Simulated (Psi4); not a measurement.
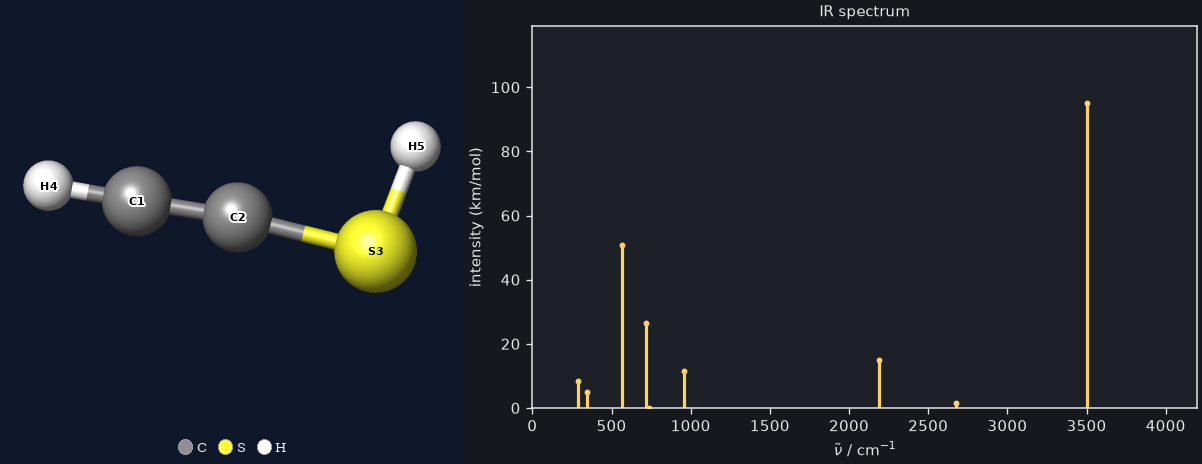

Infrared spectrum of C₂H₂S (ynol-type tautomer), SMILES C#CS. Unscaled harmonic wavenumbers and double-harmonic intensities, PBE0/cc-pVDZ (dispersion D3(BJ)) in Psi4, at a geometry relaxed at this level, isolated molecule.

### Which lines are the most intense?

3505.5 cm⁻¹ (95.2 km/mol), 569.3 cm⁻¹ (50.8 km/mol) and 716.7 cm⁻¹ (26.6 km/mol).

### List the modes.

```tsv
cm⁻¹	km/mol
286.4	8.4
348.2	5.1
569.3	50.8
716.7	26.6
735.9	0.1
958.9	11.6
2190.5	14.9
2673.9	1.6
3505.5	95.2
```

Known limits of this run: double-zeta basis.

Time and hardware: the Psi4 run behind this (5 atoms in its input) took 67 s of wall time on one thread of Intel Xeon 6975P-C (Granite Rapids). The host was shared with other jobs, which can slow a run.
